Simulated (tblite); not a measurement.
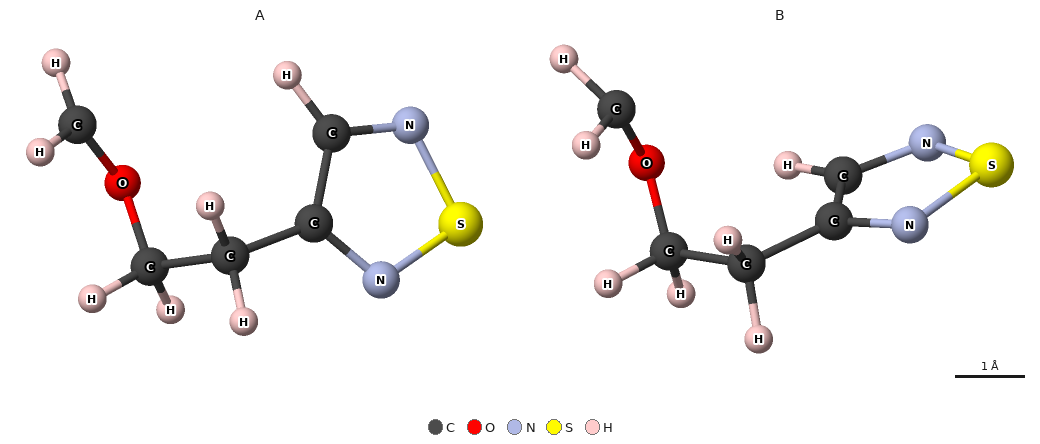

Two geometries of C5H7N2OS (multiplicity 2), drawn at one scale. One is the start of a relaxation, the other its converged end. The picture is a ball-and-stick view, seen at a tilt.

These are results of GFN2-xTB geometry optimisation, gas phase in tblite 0.8.0, not measurements. 

**Which geometry has the lower energy?**

Structure A is the relaxed one. The atom that moves furthest after the best rigid fit is an H atom (2.01 Å). By element the largest moves are H 2.01 Å, N 1.38 Å, S 1.29 Å, C 0.90 Å, O 0.33 Å. Near-neighbour distances that change, for instance: N–S 1.764 → 1.622 Å, N–S 1.508 → 1.624 Å, C–C 1.356 → 1.415 Å, C–H 1.113 → 1.072 Å. Among the angles between lasting bonds that change: H–C–H 105.7° → 121.0°, O–C–H 113.2° → 106.1°, H–C–H 103.9° → 109.4°. Groups turn about C–C by about 80°. Over 159 geometry steps the energy falls by 19.8 kcal/mol. The run took 1.2 s on 1 thread of Arm Neoverse V1, on a shared host.
